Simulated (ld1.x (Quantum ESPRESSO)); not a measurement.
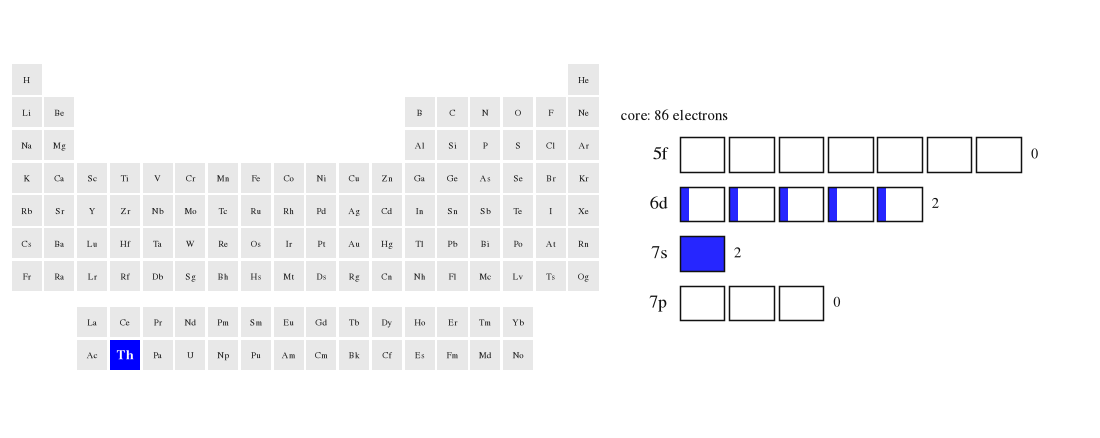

Left, the place of thorium in the periodic table; right, the valence shells of the reference configuration: a box for each of the 2l + 1 orbitals, shaded by the share of the shell that is filled, with the electron count at the right.

## Run report: Th, pseudopotential generation (part 1 of 2)

System: thorium (Th, Z = 90), core [Rn], reference valence 5f0 6d2 7s2 7p0, valence charge 4.
Method: TM potential, LDA (PZ), scalar-relativistic, made with ld1.x (Quantum ESPRESSO) 7.5.

Input file:
```
 &input
   title='Th', zed=90., rel=1, dft='PZ', iswitch=3,
   config='[Rn] 5f0 6d2 7s2 7p0',
   nld=4, rlderiv=3.90, eminld=-2.0, emaxld=5.0, deld=0.02
 /
 &inputp
   pseudotype=2, tm=.true., lloc=-2, rcloc=2.65,
   nlcc=.true., new_core_ps=.true., rcore=1.05,
   file_pseudopw='Th.UPF', file_wfcaegen='ae.wfc', file_wfcncgen='nc.wfc', file_beta='beta', file_chi='chi'
 /
4
7S  1  0   2.00   0.00  3.60  3.60  0.0
7P  2  1   0.00   0.00  3.55  3.55  0.0
6D  3  2   2.00   0.00  2.75  2.75  0.0
5F  4  3   0.00   0.00  1.20  1.20  0.0
 &test
   configts(1)='5f0 6d2 7s2 7p0'
 /
```

Input of the test run:
```
 &input
   title='Th', zed=90., rel=1, dft='PZ', iswitch=2,
   config='[Rn] 5f0 6d2 7s2 7p0'
 /
 &test
   file_pseudo='Th.UPF', nconf=10,
   configts(1)='5f0 6d2 7s2 7p0',
   configts(2)='5f0 6d2 7s1 7p0',
   configts(3)='5f0 6d2 7s0 7p0',
   configts(4)='5f0 6d1 7s0 7p0',
   configts(5)='5f1 6d1 7s1 7p0',
   configts(6)='5f0 6d2 7s1 7p1',
   configts(7)='5f0 6d1 7s2 7p1',
   configts(8)='5f0 6d3 7s0 7p0',
   configts(9)='5f0 6d2 7s2 7p0', lsdts(9)=1,
   configts(10)='5f0 6d2 7s1 7p0', lsdts(10)=1
 /
```

Hardware: 1 CPU thread, shared host.

Launched with:
```bash
ld1.x < Th.in > Th.out
```

Log:
```
     Program LD1 v.7.5
     --------------------------- All-electron run ----------------------------

     Th
     scalar relativistic calculation

     atomic number is 90.00
     dft =PZ   lsd =0 sic =0 latt =0  beta=0.20 tr2=1.0E-14
     Exchange-correlation= PZ
                           (   1   1   0   0   0   0   0)
     mesh =1289 r(mesh) =  99.50325 a.u. xmin = -7.00 dx = 0.01250
     1 Ry =  13.60569312 eV, c = 137.03599908

     n l     nl                  e(Ry)          e(Ha)          e(eV)
     1 0     1S 1( 2.00)     -8083.4838     -4041.7419   -109981.4004
     2 0     2S 1( 2.00)     -1499.0404      -749.5202    -20395.4837
     2 1     2P 1( 6.00)     -1254.3374      -627.1687    -17066.1291
     3 0     3S 1( 2.00)      -375.6835      -187.8417     -5111.4342
     3 1     3P 1( 6.00)      -307.4057      -153.7029     -4182.4677
     4 0     4S 1( 2.00)       -94.3935       -47.1968     -1284.2896
     4 1     4P 1( 6.00)       -72.0769       -36.0384      -980.6559
     3 2     3D 1(10.00)      -246.2382      -123.1191     -3350.2412
     5 0     5S 1( 2.00)       -20.8263       -10.4131      -283.3560
     5 1     5P 1( 6.00)       -14.0045        -7.0023      -190.5413
     4 2     4D 1(10.00)       -48.9803       -24.4902      -666.4114
     6 0     6S 1( 2.00)        -3.3929        -1.6965       -46.1630
     5 2     5D 1(10.00)        -6.6857        -3.3429       -90.9639
     4 3     4F 1(14.00)       -24.2343       -12.1171      -329.7244
     6 1     6P 1( 6.00)        -1.7254        -0.8627       -23.4759
     5 3     5F 1( 0.00)        -0.2931        -0.1465        -3.9874
     6 2     6D 1( 2.00)        -0.2360        -0.1180        -3.2114
     7 0     7S 1( 2.00)        -0.3361        -0.1681        -4.5732
     7 1     7P 1( 0.00)        -0.0983        -0.0491        -1.3369

     final scf error:  5.3E-15 reached in  32 iterations

     Etot =  -52868.530616 Ry,  -26434.265308 Ha, -719313.003428 eV

     Ekin =   61681.628240 Ry,   30840.814120 Ha,  839221.305160 eV
     Encl = -133416.667677 Ry,  -66708.333839 Ha,-1815226.237906 eV
     Eh   =   19746.917358 Ry,    9873.458679 Ha,  268670.497694 eV
     Exc  =    -880.408537 Ry,    -440.204268 Ha,  -11978.568376 eV

     normalization and overlap integrals

     s(1S/1S) =  1.000000  <r> =   0.0141  <r2> =    0.0003  r(max) =   0.0084
     s(2S/2S) =  1.000000  <r> =   0.0592  <r2> =    0.0042  r(max) =   0.0498
     s(2P/2P) =  1.000000  <r> =   0.0549  <r2> =    0.0037  r(max) =   0.0423
     s(3S/3S) =  1.000000  <r> =   0.1528  <r2> =    0.0267  r(max) =   0.1405
     s(3P/3P) =  1.000000  <r> =   0.1566  <r2> =    0.0285  r(max) =   0.1441
     s(4S/4S) =  1.000000  <r> =   0.3318  <r2> =    0.1242  r(max) =   0.3167
     s(4P/4P) =  1.000000  <r> =   0.3567  <r2> =    0.1445  r(max) =   0.3371
     s(3D/3D) =  1.000000  <r> =   0.1422  <r2> =    0.0236  r(max) =   0.1165
     s(5S/5S) =  1.000000  <r> =   0.6968  <r2> =    0.5425  r(max) =   0.6621
     s(5P/5P) =  1.000000  <r> =   0.7848  <r2> =    0.6911  r(max) =   0.7318
     s(4D/4D) =  1.000000  <r> =   0.3709  <r2> =    0.1583  r(max) =   0.3371
     s(6S/6S) =  1.000000  <r> =   1.5311  <r2> =    2.6170  r(max) =   1.4017
     s(5D/5D) =  1.000000  <r> =   0.9291  <r2> =    0.9804  r(max) =   0.8396
     s(4F/4F) =  1.000000  <r> =   0.3703  <r2> =    0.1610  r(max) =   0.2975
     s(6P/6P) =  1.000000  <r> =   1.8761  <r2> =    3.9585  r(max) =   1.6698
     s(5F/5F) =  1.000000  <r> =   1.5980  <r2> =    3.2040  r(max) =   1.1476
     s(6D/6D) =  1.000000  <r> =   3.1448  <r2> =   11.6752  r(max) =   2.4295
     s(7S/7S) =  1.000000  <r> =   4.0393  <r2> =   18.3962  r(max) =   3.4910
     s(7P/7P) =  1.000000  <r> =   5.8437  <r2> =   38.9934  r(max) =   4.8924

     ------------------------ End of All-electron run ------------------------

     --------------------- Generating NC pseudopotential ---------------------

      Generating local potential from pseudized AE potential:
      Matching radius rcloc =   2.6500
      Enforcing V''(0)=0 (lloc=-2)

      Local pseudo, rcloc= 2.652 Estimated cut-off energy=     4.60 Ry

      Computing core charge for nlcc:

       r > 1.05 : true rho core
      Core charge pseudized with two Bessel functions
      Integrated core pseudo-charge :  36.69

      Wfc   7S  rcut= 3.579  Using Troullier-Martins method

      Wfc   7P  rcut= 3.579  Using Troullier-Martins method

      Wfc   6D  rcut= 2.719  Using Troullier-Martins method

      Wfc   5F  rcut= 1.191  Using Troullier-Martins method

     ------------------- End of pseudopotential generation -------------------

     --------------------------- All-electron run ----------------------------

     Th
     scalar relativistic calculation

     atomic number is 90.00
     dft =PZ   lsd =0 sic =0 latt =0  beta=0.20 tr2=1.0E-14
     Exchange-correlation= PZ
                           (   1   1   0   0   0   0   0)
     mesh =1289 r(mesh) =  99.50325 a.u. xmin = -7.00 dx = 0.01250
     1 Ry =  13.60569312 eV, c = 137.03599908

     n l     nl                  e(Ry)          e(Ha)          e(eV)
     1 0     1S 1( 2.00)     -8083.4838     -4041.7419   -109981.4004
     2 0     2S 1( 2.00)     -1499.0404      -749.5202    -20395.4837
     2 1     2P 1( 6.00)     -1254.3374      -627.1687    -17066.1291
     3 0     3S 1( 2.00)      -375.6835      -187.8417     -5111.4342
     3 1     3P 1( 6.00)      -307.4057      -153.7029     -4182.4677
     4 0     4S 1( 2.00)       -94.3935       -47.1968     -1284.2896
     4 1     4P 1( 6.00)       -72.0769       -36.0384      -980.6559
     3 2     3D 1(10.00)      -246.2382      -123.1191     -3350.2412
     5 0     5S 1( 2.00)       -20.8263       -10.4131      -283.3560
     5 1     5P 1( 6.00)       -14.0045        -7.0023      -190.5413
     4 2     4D 1(10.00)       -48.9803       -24.4902      -666.4114
     6 0     6S 1( 2.00)        -3.3929        -1.6965       -46.1630
     5 2     5D 1(10.00)        -6.6857        -3.3429       -90.9639
     4 3     4F 1(14.00)       -24.2343       -12.1171      -329.7244
     6 1     6P 1( 6.00)        -1.7254        -0.8627       -23.4759
     5 3     5F 1( 0.00)        -0.2931        -0.1465        -3.9874
     6 2     6D 1( 2.00)        -0.2360        -0.1180        -3.2114
     7 0     7S 1( 2.00)        -0.3361        -0.1681        -4.5732
     7 1     7P 1( 0.00)        -0.0983        -0.0491        -1.3369

     final scf error:  5.3E-15 reached in  32 iterations

     Etot =  -52868.530616 Ry,  -26434.265308 Ha, -719313.003428 eV

     Ekin =   61681.628240 Ry,   30840.814120 Ha,  839221.305160 eV
     Encl = -133416.667677 Ry,  -66708.333839 Ha,-1815226.237906 eV
     Eh   =   19746.917358 Ry,    9873.458679 Ha,  268670.497694 eV
     Exc  =    -880.408537 Ry,    -440.204268 Ha,  -11978.568376 eV

     normalization and overlap integrals

     s(1S/1S) =  1.000000  <r> =   0.0141  <r2> =    0.0003  r(max) =   0.0084
     s(2S/2S) =  1.000000  <r> =   0.0592  <r2> =    0.0042  r(max) =   0.0498
     s(2P/2P) =  1.000000  <r> =   0.0549  <r2> =    0.0037  r(max) =   0.0423
     s(3S/3S) =  1.000000  <r> =   0.1528  <r2> =    0.0267  r(max) =   0.1405
     s(3P/3P) =  1.000000  <r> =   0.1566  <r2> =    0.0285  r(max) =   0.1441
     s(4S/4S) =  1.000000  <r> =   0.3318  <r2> =    0.1242  r(max) =   0.3167
     s(4P/4P) =  1.000000  <r> =   0.3567  <r2> =    0.1445  r(max) =   0.3371
     s(3D/3D) =  1.000000  <r> =   0.1422  <r2> =    0.0236  r(max) =   0.1165
     s(5S/5S) =  1.000000  <r> =   0.6968  <r2> =    0.5425  r(max) =   0.6621
     s(5P/5P) =  1.000000  <r> =   0.7848  <r2> =    0.6911  r(max) =   0.7318
     s(4D/4D) =  1.000000  <r> =   0.3709  <r2> =    0.1583  r(max) =   0.3371
     s(6S/6S) =  1.000000  <r> =   1.5311  <r2> =    2.6170  r(max) =   1.4017
     s(5D/5D) =  1.000000  <r> =   0.9291  <r2> =    0.9804  r(max) =   0.8396
     s(4F/4F) =  1.000000  <r> =   0.3703  <r2> =    0.1610  r(max) =   0.2975
     s(6P/6P) =  1.000000  <r> =   1.8761  <r2> =    3.9585  r(max) =   1.6698
     s(5F/5F) =  1.000000  <r> =   1.5980  <r2> =    3.2040  r(max) =   1.1476
     s(6D/6D) =  1.000000  <r> =   3.1448  <r2> =   11.6752  r(max) =   2.4295
     s(7S/7S) =  1.000000  <r> =   4.0393  <r2> =   18.3962  r(max) =   3.4910
     s(7P/7P) =  1.000000  <r> =   5.8437  <r2> =   38.9934  r(max) =   4.8924

     ------------------------ End of All-electron run ------------------------

     Computing logarithmic derivative in   3.88242
     Computing logarithmic derivative in   3.88242
     Computing the partial wave expansion
     R is outside the sphere for l=    0 j= 0.00
     R is outside the sphere for l=    1 j= 0.00
     R is outside the sphere for l=    2 j= 0.00
     R is outside the sphere for l=    3 j= 0.00

     ---------------------- Testing the pseudopotential ----------------------

     Th
     scalar relativistic calculation

     atomic number is 90.00   valence charge is  4.00
     dft =PZ   lsd =0 sic =0 latt =0  beta=0.20 tr2=1.0E-14
     mesh =1289 r(mesh) =  99.50325 xmin = -7.00 dx = 0.01250

     n l     nl             e AE (Ry)        e PS (Ry)    De AE-PS (Ry)
     4 3     5F   1( 0.00)       -0.29307       -0.29290       -0.00017
     3 2     6D   1( 2.00)       -0.23603       -0.23603       -0.00000
     1 0     7S   1( 2.00)       -0.33612       -0.33612        0.00000
     2 1     7P   1( 0.00)       -0.09826       -0.09826       -0.00000

     eps = 4.0E-17  iter =  4

     Etot =  -52868.530616 Ry,  -26434.265308 Ha, -719313.003428 eV
     Etotps =   -95.084293 Ry,     -47.542146 Ha,   -1293.687706 eV

     Ekin =       2.870311 Ry,       1.435156 Ha,      39.052573 eV
     Encl =     -10.146492 Ry,      -5.073246 Ha,    -138.050055 eV
     Ehrt =       4.001022 Ry,       2.000511 Ha,      54.436682 eV
     Ecxc =     -92.344092 Ry,     -46.172046 Ha,   -1256.405384 eV
     (Ecc =     -90.177882 Ry,     -45.088941 Ha,   -1226.932584 eV)
     Epseu=       0.534958 Ry,       0.267479 Ha,       7.278478 eV

     ---------------------- End of pseudopotential test ----------------------
```

Output of the test run (extracts):
```
     ---------------------- Testing the pseudopotential ----------------------

     Th
     scalar relativistic calculation

     atomic number is 90.00   valence charge is  4.00
     dft =PZ   lsd =0 sic =0 latt =0  beta=0.20 tr2=1.0E-14
     mesh =1289 r(mesh) =  99.50325 xmin = -7.00 dx = 0.01250

     n l     nl             e AE (Ry)        e PS (Ry)    De AE-PS (Ry)
     4 3     5F   1( 0.00)       -0.29307       -0.29290       -0.00017
     3 2     6D   1( 2.00)       -0.23603       -0.23603       -0.00000
     1 0     7S   1( 2.00)       -0.33612       -0.33612        0.00000
     2 1     7P   1( 0.00)       -0.09826       -0.09826       -0.00000

     eps = 2.1E-16  iter =  4

     Etot =  -52868.530616 Ry,  -26434.265308 Ha, -719313.003428 eV
     Etotps =   -95.084293 Ry,     -47.542146 Ha,   -1293.687706 eV

     Ekin =       2.870311 Ry,       1.435156 Ha,      39.052573 eV
     Encl =     -10.146492 Ry,      -5.073246 Ha,    -138.050054 eV
     Ehrt =       4.001022 Ry,       2.000511 Ha,      54.436682 eV
     Ecxc =     -92.344092 Ry,     -46.172046 Ha,   -1256.405384 eV
     (Ecc =     -90.177882 Ry,     -45.088941 Ha,   -1226.932584 eV)
     Epseu=       0.534958 Ry,       0.267479 Ha,       7.278478 eV

     ---------------------- End of pseudopotential test ----------------------

     ---------------------- Testing the pseudopotential ----------------------

     Th
     scalar relativistic calculation

     atomic number is 90.00   valence charge is  4.00
     dft =PZ   lsd =0 sic =0 latt =0  beta=0.20 tr2=1.0E-14
     mesh =1289 r(mesh) =  99.50325 xmin = -7.00 dx = 0.01250

     n l     nl             e AE (Ry)        e PS (Ry)    De AE-PS (Ry)
     4 3     5F   1( 0.00)       -0.73691       -0.73551       -0.00140
     3 2     6D   1( 2.00)       -0.64933       -0.65076        0.00143
     1 0     7S   1( 1.00)       -0.71419       -0.71537        0.00118
     2 1     7P   1( 0.00)       -0.41514       -0.43586        0.02072  !

     eps = 2.5E-16  iter =  7

     Etot =  -52868.009188 Ry,  -26434.004594 Ha, -719305.909038 eV
     Etotps =   -94.562168 Ry,     -47.281084 Ha,   -1286.583841 eV
     dEtot_ae =       0.521428 Ry
     dEtot_ps =       0.522124 Ry,   Delta E=      -0.000696 Ry

     Ekin =       2.999911 Ry,       1.499955 Ha,      40.815863 eV
     Encl =      -8.357914 Ry,      -4.178957 Ha,    -113.715215 eV
     Ehrt =       2.517903 Ry,       1.258952 Ha,      34.257818 eV
     Ecxc =     -92.015527 Ry,     -46.007763 Ha,   -1251.935022 eV
     (Ecc =     -90.177882 Ry,     -45.088941 Ha,   -1226.932584 eV)
     Epseu=       0.293459 Ry,       0.146730 Ha,       3.992716 eV

     ---------------------- End of pseudopotential test ----------------------

     ---------------------- Testing the pseudopotential ----------------------

     Th
     scalar relativistic calculation

     atomic number is 90.00   valence charge is  4.00
     dft =PZ   lsd =0 sic =0 latt =0  beta=0.20 tr2=1.0E-14
     mesh =1289 r(mesh) =  99.50325 xmin = -7.00 dx = 0.01250

     n l     nl             e AE (Ry)        e PS (Ry)    De AE-PS (Ry)
     4 3     5F   1( 0.00)       -1.24217       -1.23824       -0.00393
     3 2     6D   1( 2.00)       -1.11047       -1.11462        0.00414
     1 0     7S   1( 0.00)       -1.12429       -1.12429        0.00000
     2 1     7P   1( 0.00)       -0.76441       -0.92309        0.15868  !

     eps = 4.4E-15  iter =  6

     Etot =  -52867.091889 Ry,  -26433.545945 Ha, -719293.428548 eV
     Etotps =   -93.642484 Ry,     -46.821242 Ha,   -1274.070894 eV
     dEtot_ae =       1.438727 Ry
     dEtot_ps =       1.441809 Ry,   Delta E=      -0.003082 Ry

     Ekin =       3.040946 Ry,       1.520473 Ha,      41.374178 eV
     Encl =      -6.302285 Ry,      -3.151142 Ha,     -85.746951 eV
     Ehrt =       1.306387 Ry,       0.653194 Ha,      17.774302 eV
     Ecxc =     -91.658617 Ry,     -45.829308 Ha,   -1247.079014 eV
     (Ecc =     -90.177882 Ry,     -45.088941 Ha,   -1226.932584 eV)
     Epseu=      -0.028915 Ry,      -0.014458 Ha,      -0.393410 eV

     ---------------------- End of pseudopotential test ----------------------

     ---------------------- Testing the pseudopotential ----------------------

     Th
     scalar relativistic calculation

     atomic number is 90.00   valence charge is  4.00
     dft =PZ   lsd =0 sic =0 latt =0  beta=0.20 tr2=1.0E-14
     mesh =1289 r(mesh) =  99.50325 xmin = -7.00 dx = 0.01250

     n l     nl             e AE (Ry)        e PS (Ry)    De AE-PS (Ry)
     4 3     5F   1( 0.00)       -1.92221       -1.96074        0.03853  !
     3 2     6D   1( 1.00)       -1.69628       -1.72142        0.02514  !
     1 0     7S   1( 0.00)       -1.62433       -1.62433        0.00000
     2 1     7P   1( 0.00)       -1.19248       -1.19248        0.00000

     eps = 4.3E-15  iter =  5

     Etot =  -52865.693292 Ry,  -26432.846646 Ha, -719274.399663 eV
     Etotps =   -92.230383 Ry,     -46.115191 Ha,   -1254.858283 eV
     dEtot_ae =       2.837324 Ry
     dEtot_ps =       2.853910 Ry,   Delta E=      -0.016585 Ry

     Ekin =       1.727017 Ry,       0.863508 Ha,      23.497263 eV
     Encl =      -3.318246 Ry,      -1.659123 Ha,     -45.147036 eV
     Ehrt =       0.350463 Ry,       0.175232 Ha,       4.768295 eV
     Ecxc =     -90.974568 Ry,     -45.487284 Ha,   -1237.772061 eV
     (Ecc =     -90.177882 Ry,     -45.088941 Ha,   -1226.932584 eV)
     Epseu=      -0.015048 Ry,      -0.007524 Ha,      -0.204745 eV

     ---------------------- End of pseudopotential test ----------------------

     ---------------------- Testing the pseudopotential ----------------------

     Th
     scalar relativistic calculation

     atomic number is 90.00   valence charge is  4.00
     dft =PZ   lsd =0 sic =0 latt =0  beta=0.20 tr2=1.0E-14
     mesh =1289 r(mesh) =  99.50325 xmin = -7.00 dx = 0.01250

     n l     nl             e AE (Ry)        e PS (Ry)    De AE-PS (Ry)
     4 3     5F   1( 1.00)       -0.53230       -0.36941       -0.16289  !
     3 2     6D   1( 1.00)       -0.58025       -0.86961        0.28936  !
     1 0     7S   1( 1.00)       -0.67573       -0.93237        0.25664  !
     2 1     7P   1( 0.00)       -0.39556       -0.39556        0.00000

     eps = 7.6E-15  iter = 50

     Etot =  -52868.030177 Ry,  -26434.015089 Ha, -719306.194607 eV
     Etotps =   -92.349271 Ry,     -46.174635 Ha,   -1256.475839 eV
     dEtot_ae =       0.500439 Ry
     dEtot_ps =       2.735022 Ry,   Delta E=      -2.234583 Ry

     Ekin =      -2.171389 Ry,      -1.085695 Ha,     -29.543256 eV
     Encl =       0.000000 Ry,       0.000000 Ha,       0.000000 eV
     Ehrt =       0.000000 Ry,       0.000000 Ha,       0.000000 eV
     Ecxc =     -90.177882 Ry,     -45.088941 Ha,   -1226.932584 eV
     (Ecc =     -90.177882 Ry,     -45.088941 Ha,   -1226.932584 eV)

     ---------------------- End of pseudopotential test ----------------------

     ---------------------- Testing the pseudopotential ----------------------

     Th
     scalar relativistic calculation

     atomic number is 90.00   valence charge is  4.00
     dft =PZ   lsd =0 sic =0 latt =0  beta=0.20 tr2=1.0E-14
     mesh =1289 r(mesh) =  99.50325 xmin = -7.00 dx = 0.01250

     n l     nl             e AE (Ry)        e PS (Ry)    De AE-PS (Ry)
     4 3     5F   1( 0.00)       -0.38802       -0.37340       -0.01462  !
     3 2     6D   1( 2.00)       -0.31227       -0.30721       -0.00506  !
     1 0     7S   1( 1.00)       -0.39645       -0.39353       -0.00292
     2 1     7P   1( 1.00)       -0.14411       -0.14269       -0.00142

     eps = 6.0E-16  iter = 11

     Etot =  -52868.286026 Ry,  -26434.143013 Ha, -719309.675602 eV
     Etotps =   -94.840021 Ry,     -47.420010 Ha,   -1290.364217 eV
     dEtot_ae =       0.244591 Ry
     dEtot_ps =       0.244272 Ry,   Delta E=       0.000319 Ry

     Ekin =       3.038942 Ry,       1.519471 Ha,      41.346909 eV
     Encl =      -9.785395 Ry,      -4.892697 Ha,    -133.137076 eV
     Ehrt =       3.728209 Ry,       1.864105 Ha,      50.724872 eV
     Ecxc =     -92.265083 Ry,     -46.132541 Ha,   -1255.330401 eV
     (Ecc =     -90.177882 Ry,     -45.088941 Ha,   -1226.932584 eV)
     Epseu=       0.443306 Ry,       0.221653 Ha,       6.031479 eV

     ---------------------- End of pseudopotential test ----------------------
```

(Continued in part 2.) Outcome of the run: generated, with a ghost state.

The calculation behind this took 4.6 s on one thread (processor not recorded).
